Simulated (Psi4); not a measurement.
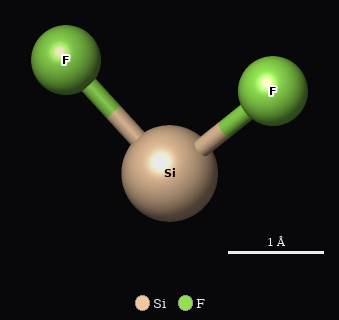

Fig. 1: The input geometry (ball-and-stick view, seen at a tilt).

# Excited-state calculation, with input and output: SiF2 (part 1 of 2)

System: SiF2.
Method: EOM-CC2/DZP, RHF (Psi4 1.11).

The geometry comes from this level: GFN2-xTB.

## Log
```
=> Loading Basis Set <=

    Name: DZP
    Role: ORBITAL
    Keyword: BASIS

         ---------------------------------------------------------
                                   SCF
                              RHF Reference
                        1 Threads,   1525 MiB Core
         ---------------------------------------------------------

  ==> Geometry <==

    Molecular point group: c1
    Full point group: Cs

    Geometry (in Angstrom), charge = 0, multiplicity = 1:

       Center              X                  Y                   Z               Mass
    ------------   -----------------  -----------------  -----------------  -----------------
         SI           0.464784191817     0.445031871963     0.000000000000    27.976926534650
         F            0.464784191817    -1.172411128037     0.000000000000    18.998403162730
         F           -1.149222408942     0.517060050326     0.000000000000    18.998403162730

  Running in c1 symmetry.

  Rotational constants: A =      0.83809  B =      0.32506  C =      0.23422 [cm^-1]
  Rotational constants: A =  25125.35985  B =   9745.19159  C =   7021.72565 [MHz]
  Nuclear repulsion =  100.838229207777900

  Charge       = 0
  Multiplicity = 1
  Electrons    = 32
  Nalpha       = 16
  Nbeta        = 16

  ==> Algorithm <==

  SCF Algorithm Type is PK.
  DIIS enabled.
  MOM disabled.
  Fractional occupation disabled.
  Guess Type is SAD.
  Energy threshold   = 1.00e-08
  Density threshold  = 1.00e-08
  Integral threshold = 1.00e-12

  ==> Primary Basis <==

  Basis Set: DZP
    Blend: DZP
    Number of shells: 25
    Number of basis functions: 56
    Number of Cartesian functions: 56
    Spherical Harmonics?: false
    Max angular momentum: 2

  ==> Integral Setup <==

  Using in-core PK algorithm.
   Calculation information:
      Number of atoms:                   3
      Number of AO shells:              25
      Number of primitives:             51
      Number of atomic orbitals:        56
      Number of basis functions:        56

      Integral cutoff                 1.00e-12
      Number of threads:                 1

  Performing in-core PK
  Using 2548812 doubles for integral storage.
  We computed 47415 shell quartets total.
  Whereas there are 52975 unique shell quartets.

  ==> DiskJK: Disk-Based J/K Matrices <==

    J tasked:                  Yes
    K tasked:                  Yes
    wK tasked:                  No
    Memory [MiB]:             1144
    Schwarz Cutoff:          1E-12

  Minimum eigenvalue in the overlap matrix is 1.3997185495E-03.
  Reciprocal condition number of the overlap matrix is 2.7631669598E-04.
    Using symmetric orthogonalization.

  ==> Pre-Iterations <==

  SCF Guess: Superposition of Atomic Densities via on-the-fly atomic UHF (no occupation information).

   -------------------------
    Irrep   Nso     Nmo
   -------------------------
     A         56      56
   -------------------------
    Total      56      56
   -------------------------

  ==> Iterations <==

                        Total Energy        Delta E     RMS |[F,P]|

   @RHF iter SAD:  -486.99305430318952   -4.86993e+02   0.00000e+00
   @RHF iter   1:  -487.88763103844320   -8.94577e-01   7.20479e-03 DIIS/ADIIS
   @RHF iter   2:  -487.92650323161195   -3.88722e-02   4.80167e-03 DIIS/ADIIS
   @RHF iter   3:  -487.94899561847910   -2.24924e-02   2.83977e-04 DIIS/ADIIS
   @RHF iter   4:  -487.94917720064450   -1.81582e-04   5.79560e-05 DIIS
   @RHF iter   5:  -487.94918827831350   -1.10777e-05   1.56592e-05 DIIS
   @RHF iter   6:  -487.94918931800487   -1.03969e-06   3.04630e-06 DIIS
   @RHF iter   7:  -487.94918935431463   -3.63098e-08   8.73105e-07 DIIS
   @RHF iter   8:  -487.94918935560133   -1.28671e-09   3.59679e-07 DIIS
   @RHF iter   9:  -487.94918935582791   -2.26578e-10   7.34431e-08 DIIS
   @RHF iter  10:  -487.94918935583962   -1.17097e-11   2.00973e-08 DIIS
   @RHF iter  11:  -487.94918935584030   -6.82121e-13   7.39722e-09 DIIS
  Energy and wave function converged.

  ==> Post-Iterations <==

    Orbital Energies [Eh]
    ---------------------

    Doubly Occupied:

       1A    -68.877338     2A    -26.285783     3A    -26.285262
       4A     -6.215406     5A     -4.316310     6A     -4.315950
       7A     -4.314744     8A     -1.602986     9A     -1.572683
      10A     -0.786904    11A     -0.705750    12A     -0.691077
      13A     -0.675815    14A     -0.640631    15A     -0.622480
      16A     -0.418549

    Virtual:

      17A      0.038551    18A      0.129589    19A      0.196895
      20A      0.407443    21A      0.507902    22A      0.607590
      23A      0.634773    24A      0.870241    25A      0.887245
      26A      0.888189    27A      0.972386    28A      1.000069
      29A      1.123052    30A      1.185033    31A      1.196941
      32A      1.205171    33A      1.229842    34A      1.348140
      35A      1.388270    36A      1.434356    37A      2.333944
      38A      2.339094    39A      2.340343    40A      2.349589
      41A      2.448204    42A      2.449501    43A      2.516849
      44A      2.570401    45A      3.015229    46A      3.160189
      47A      3.396453    48A      4.309630    49A      4.351850
      50A      5.217182    51A      5.417149    52A      5.545428
      53A      6.752939    54A     56.526695    55A     56.552967
      56A    147.696973

    Final Occupation by Irrep:
              A
    DOCC [    16 ]
    NA   [    16 ]
    NB   [    16 ]

  @RHF Final Energy:  -487.94918935584030

   => Energetics <=

    Nuclear Repulsion Energy =            100.8382292077778999
    One-Electron Energy =                -880.9195019605499510
    Two-Electron Energy =                 292.1320833969317619
    Total Energy =                       -487.9491893558403035

Computation Completed

Properties will be evaluated at   0.000000,   0.000000,   0.000000 [a0]

Properties computed using the SCF density matrix

 Multipole Moments:

 ------------------------------------------------------------------------------------
     Multipole            Electronic (a.u.)      Nuclear  (a.u.)        Total (a.u.)
 ------------------------------------------------------------------------------------

 L = 1.  Multiply by 2.5417464519 to convert [e a0] to [Debye]
 Dipole X            :         -0.0784425            0.6558006            0.5773581
 Dipole Y            :         -0.0709651            0.6279305            0.5569654
 Dipole Z            :          0.0000000            0.0000000            0.0000000
 Magnitude           :                                                    0.8022175

 ------------------------------------------------------------------------------------

	total time  =          0 seconds =       0.00 minutes
 MINTS: Wrapper to libmints.

   Calculation information:
      Number of threads:                 1
      Number of atoms:                   3
      Number of AO shells:              25
      Number of SO shells:              25
      Number of primitives:             51
      Number of atomic orbitals:        56
      Number of basis functions:        56

      Number of irreps:                  1
      Integral cutoff                 1.00e-12
      Number of functions per irrep: [  56 ]

 OEINTS: Overlap, kinetic, potential, dipole, and quadrupole integrals
         stored in file 35.

      Computing two-electron integrals...done
      Computed 561865 non-zero two-electron integrals.
        Stored in file 33.

	Wfn Parameters:
	--------------------
	Wavefunction         = CC2
	Number of irreps     = 1
	Number of MOs        = 56
	Number of active MOs = 56
	AO-Basis             = NONE
	Semicanonical        = false
	Reference            = RHF
	Print Level          = 1

	IRREP	# MOs	# FZDC	# DOCC	# SOCC	# VIRT	# FZVR
	-----	-----	------	------	------	------	------
	 A	   56	    0	    16	    0	    40	    0
	Transforming integrals...
	IWL integrals will be deleted.
	(OO|OO)...
	Presorting SO-basis two-electron integrals.
	Sorting File: SO Ints (nn|nn) nbuckets = 1
	Constructing frozen core operators
	Starting first half-transformation.
	Sorting half-transformed integrals.
	First half integral transformation complete.
	Starting second half-transformation.
	Two-electron integral transformation complete.
	(OO|OV)...
	Starting second half-transformation.
	Two-electron integral transformation complete.
	(OO|VV)...
	Starting second half-transformation.
	Two-electron integral transformation complete.
	(OV|OO)...
	Starting first half-transformation.
	Sorting half-transformed integrals.
	First half integral transformation complete.
	Starting second half-transformation.
	Two-electron integral transformation complete.
	(OV|OV)...
	Starting second half-transformation.
	Two-electron integral transformation complete.
	(OV|VV)...
	Starting second half-transformation.
	Two-electron integral transformation complete.
	(VV|OO)...
	Starting first half-transformation.
	Sorting half-transformed integrals.
	First half integral transformation complete.
	Starting second half-transformation.
	Two-electron integral transformation complete.
	(VV|OV)...
	Starting second half-transformation.
	Two-electron integral transformation complete.
	(VV|VV)...
	Starting second half-transformation.
	Two-electron integral transformation complete.
	Frozen core energy     =      0.00000000000000

	Size of irrep 0 of <ab|cd> integrals:      2.560 (MW) /     20.480 (MB)
	Total:                                     2.560 (MW) /     20.480 (MB)

	Size of irrep 0 of <ia|bc> integrals:      1.024 (MW) /      8.192 (MB)
	Total:                                     1.024 (MW) /      8.192 (MB)

	Size of irrep 0 of tijab amplitudes:       0.410 (MW) /      3.277 (MB)
	Total:                                     0.410 (MW) /      3.277 (MB)

	Nuclear Rep. energy          =    100.83822920777790
	SCF energy                   =   -487.94918935584030
	One-electron energy          =   -880.91950363124840
	Two-electron energy          =    292.13208506763078
	Reference energy             =   -487.94918935583974

	total time  =          1 seconds =       0.02 minutes
            **************************
            *                        *
            *        CCENERGY        *
            *                        *
            **************************

    Nuclear Rep. energy (wfn)     =  100.838229207777900
    SCF energy          (wfn)     = -487.949189355840304
    Reference energy    (file100) = -487.949189355839735

    Input parameters:
    -----------------
    Wave function   =     CC2
    Reference wfn   =     RHF
    Brueckner       =     No
    Memory (Mbytes) =     1600.0
    Maxiter         =     50
    R_Convergence   =     1.0e-07
    E_Convergence   =     1.0e-06
    Restart         =     Yes
    DIIS            =     Yes
    AO Basis        =     NONE
    ABCD            =     NEW
    Cache Level     =     2
    Cache Type      =     LOW
    Print Level     =     1
    Num. of threads =     1
    # Amps to Print =     10
    Print MP2 Amps? =     No
    Analyze T2 Amps =     No
    Print Pair Ener =     No
    Local CC        =     No
    SCS-MP2         =     False
    SCSN-MP2        =     False
    SCS-CCSD        =     False

MP2 correlation energy -0.5050233875389157
                Solving CC Amplitude Equations
                ------------------------------
  Iter             Energy              RMS        T1Diag      D1Diag    New D1Diag    D2Diag
  ----     ---------------------    ---------   ----------  ----------  ----------   --------
     0        -0.505023387538916    0.000e+00    0.000000    0.000000    0.000000    0.132163
     1        -0.503832960535322    6.129e-02    0.010834    0.040869    0.040869    0.132163
     2        -0.511741005805456    1.946e-02    0.011582    0.044878    0.044878    0.133485
     3        -0.514046501595982    1.345e-02    0.014695    0.059710    0.059710    0.134401
     4        -0.514077785345752    3.319e-03    0.015510    0.064086    0.064086    0.134478
     5        -0.514078319217870    1.036e-03    0.015657    0.065270    0.065270    0.134437
     6        -0.514082374518216    2.322e-04    0.015670    0.065458    0.065458    0.134420
     7        -0.514084646514525    8.098e-05    0.015676    0.065526    0.065526    0.134416
     8        -0.514084433106565    2.459e-05    0.015675    0.065537    0.065537    0.134416
     9        -0.514084397125310    6.361e-06    0.015675    0.065537    0.065537    0.134416
    10        -0.514084268350510    2.137e-06    0.015675    0.065538    0.065538    0.134416
    11        -0.514084294486872    6.814e-07    0.015675    0.065538    0.065538    0.134416
    12        -0.514084290269178    2.228e-07    0.015675    0.065539    0.065539    0.134416
    13        -0.514084292727792    8.306e-08    0.015675    0.065539    0.065539    0.134416

    Iterations converged.

    Largest TIA Amplitudes:
             12   0         0.0636476145
             14   1        -0.0321693386
             10   1         0.0243259731
             15   2         0.0189111895
              9   2         0.0168091883
             11   7         0.0164256977
              9   6         0.0145541799
             11   2        -0.0116316585
             10   5         0.0116122562
             12   4         0.0111720743

    Largest TIjAb Amplitudes:
     15  15   0   0        -0.0636183363
     15  15   1   1        -0.0495530934
     15  15   3   3        -0.0277956193
     13  13   0   0        -0.0261219299
     12  12   0   0        -0.0257122334
     15  15   2   2        -0.0253301180
     15  15   1   5        -0.0207986543
     15  15   5   1        -0.0207986543
     15  15   0   9        -0.0191906676
     15  15   9   0        -0.0191906676
```

The Psi4 run behind this (3 atoms in its input) took 17 s (wall time) on one thread of AMD EPYC 7R43 (Zen 3). The host was shared, so the time is rough.
